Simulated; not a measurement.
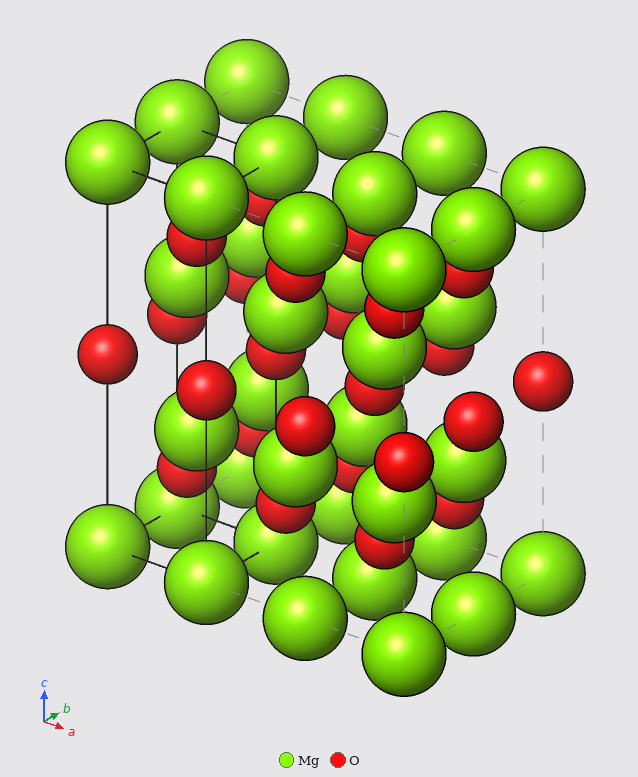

Crystal structure, spheres-only style, seen slightly off an axis. A 3×2×1 array of cells is drawn; the conventional unit cell has the solid edges.

MgO, space group R-3m (No. 166), a = 3.06 Å, b = 3.06 Å, c = 7.21 Å, α = 90.00°, β = 90.00°, γ = 120.00°.

Setup: unnamed code, DFT, r2SCAN, plane waves, PAW; plane waves to 500 eV, k-points about 0.32 Å⁻¹ apart, no spin polarisation.

Question: Is it conducting or gapped at this level?

Answer: An insulator at this level, with a gap of 4.99 eV, direct.

Question: What is the mean of the ε∞ tensor's diagonal?

Answer: ε∞ averages 3.0.

It derives from a structure type filled with these elements by a generator (whether the compound takes this form wasn't checked). The cell was then strained or its atoms displaced on purpose. It was the input of a calculation with the program.

Time and hardware: the run behind this (2 atoms in its input) took 17 s of wall time on 2 threads of AMD EPYC 7R13 (Zen 3), with a peak memory of 0.82 GiB. The host was shared, and the program was a development build.
